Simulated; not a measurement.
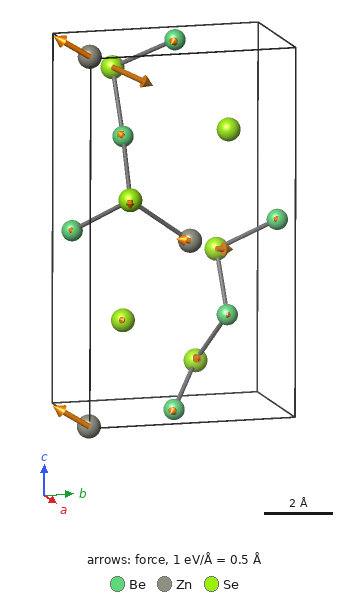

Starting geometry of a crystal of Be$_{2}$ZnSe$_{3}$ (a generated structure, set up in P1) (coarse preliminary run) with the computed forces as orange arrows. The picture is a ball-and-stick view of the cell of the calculation, seen slightly off an axis.

These are results of DFT PBE, scalar-relativistic, plane waves, PAW, not measurements.

Input file:
```yaml
crystal:
  lattice:
    - [0.0124632174, 0.0025223858, 3.3700032484]
    - [3.1266087728, -5.5880118194, 0.0072657379]
    - [9.6574753049, 5.7412944945, 0.0386178073]
  atoms:
    - { symbol: Be, position: [0.4997128787, 0.5024840513, 1.001842866] }
    - { symbol: Be, position: [0.5347250393, -0.0028647998, 0.5032176375] }
    - { symbol: Be, position: [0.4999654692, 0.7608367771, 0.2503519141] }
    - { symbol: Be, position: [0.5065109613, 0.2493746982, 0.7487155942] }
    - { symbol: Zn, position: [-0.0250610269, 0.4913433496, 0.4912286378] }
    - { symbol: Zn, position: [-0.0751361196, 1.0090752138, 0.0003118241] }
    - { symbol: Se, position: [0.0452703743, 0.6904049865, 0.0974448989] }
    - { symbol: Se, position: [0.9879381061, 0.1972194581, 0.6106115862] }
    - { symbol: Se, position: [0.0258326649, 0.794508363, 0.3947473095] }
    - { symbol: Se, position: [0.0226479589, 0.2860805077, 0.9013662054] }
    - { symbol: Se, position: [0.4994161359, 0.2522497698, 0.2505348301] }
    - { symbol: Se, position: [0.4781775578, 0.7692876248, 0.7496266962] }
basis:
  ecutwfc: 420
kpoints:
  mp_grid: { grid: [6, 4, 2] }
hamiltonian:
  xc: pbe
scf:
  occupations: { method: gaussian, width: 0.2 }
  lower_state_search: "off"
output:
  forces: true
  stress: true
  eigenvalues: true
relax:
  adjacent_minimum: "off"
  f_tol: 0.025
  max_steps: 60
  cell: { stress_tol: 0.25 }
```

Run as
```bash
dft run input.yaml --threads 1 --pin off --max-ram 2560MiB --backend cpu --events-out ev --progress --plain --runs-dir out
```

> What follows when this structure is relaxed?

It isn't relaxed: the largest force vector, on Se10, is 2.80 eV/Å. The final displacements have little in common with the starting forces (cosine between the two patterns 0.06). The energy falls by 644 meV per atom in 21 accepted moves (22 points after the start). Largest force component: 2.8 eV/Å at the start, 0.021 eV/Å at the end. Pressure: −1.26 GPa at the start and 0.04 GPa at the end. The SCF was repeated once at an unchanged geometry on a basis and grid sized afresh for the cell, which shifted the energy by 0.4 meV per atom at most. The atom that moves furthest relative to the cell is Be1 (1.58 Å along [3 2 −1]). Largest moves by element: Be 1.58 Å, Zn 1.26 Å, Se 0.84 Å. The drawn cell changes as follows: a 3.370 → 3.675 Å (+9.0 %), b 6.403 → 6.433 Å (+0.5 %), c 11.235 → 10.309 Å (−8.2 %), α 91.5° → 94.8°, β 89.6° → 93.0°, γ 89.9° → 82.5°; the volume changes by −0.7 %. Among the contacts that change: Be1–Se10 2.394 → 4.289 Å, Be4–Se8 2.255 → 3.935 Å, Be2–Se9 2.463 → 4.025 Å, Be3–Se7 2.538 → 3.963 Å. New near contacts form: Be1–Se12 (3.35 → 2.20 Å), Be2–Se12 (3.17 → 2.23 Å), Be3–Se11 (3.15 → 2.35 Å), Be4–Se12 (3.08 → 2.22 Å). Near contacts open: Be1–Se10 (2.39 → 4.29 Å), Be2–Se9 (2.46 → 4.03 Å), Be3–Se7 (2.54 → 3.96 Å), Be4–Se8 (2.26 → 3.94 Å). Bond angles that change, for instance: Se7–Be1–Se10 177.8° → 108.1°, Se8–Be2–Se9 176.6° → 113.3°, Be2–Se8–Be4 154.4° → 94.9°. The space group stays P1 (No. 1). The run took 6.6 min on 1 thread of AMD EPYC 9R45 96-Core Processor (Zen 5) (shared host), peak memory 0.84 GiB.
